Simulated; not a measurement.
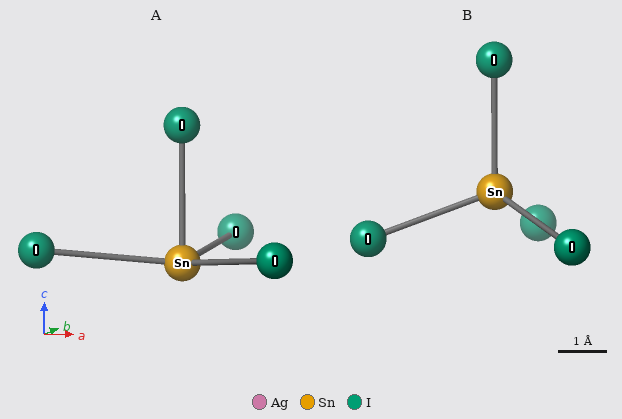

Two geometries of a defect cell of composition Ag$_{46}$Sn$_{2}$I$_{48}$, drawn at one scale. One is the start of a relaxation, the other its converged end. Style: ball-and-stick. Shown: the atoms within 4.2 Å of the atom that moves most (axes of the cell of the calculation (origin shifted)), slightly off an axis.

The calculation used an electronic-structure code, DFT, PBEsol, PAW, plane waves. Settings: plane-wave cutoff 420 eV; k-point mesh 1 × 1 × 1; mesh shifted by (0.25, 0.25, 0.25); no spin polarisation; atoms relaxed in a fixed cell; force threshold 0.03 eV/Å; at most 80 steps.

### Which geometry has the lower energy?

Structure A is the relaxed one. After 18 geometry steps the energy has fallen by 4.278 eV per cell of the calculation. The largest force component goes from 2 to 0.025 eV/Å. A Sn atom moves most: 1.50 Å along −c. Largest moves by element: Sn 1.50 Å, I 1.37 Å, Ag 1.04 Å. The lattice vectors keep their values. Among the contacts that change: I–Sn 2.760 → 3.100 Å, I–Sn 2.807 → 3.107 Å, I–Sn 2.828 → 3.098 Å, I–Sn 2.766 → 2.892 Å. Among the angles between lasting bonds that change: I–Sn–I 110.3° → 84.2°, I–Sn–I 109.2° → 83.8°, I–Sn–I 108.1° → 119.1°. Cost: 100 s on 1 × NVIDIA GB300 Max-Q with 8 threads of Arm Neoverse-V2, peak memory 3.2 GiB.
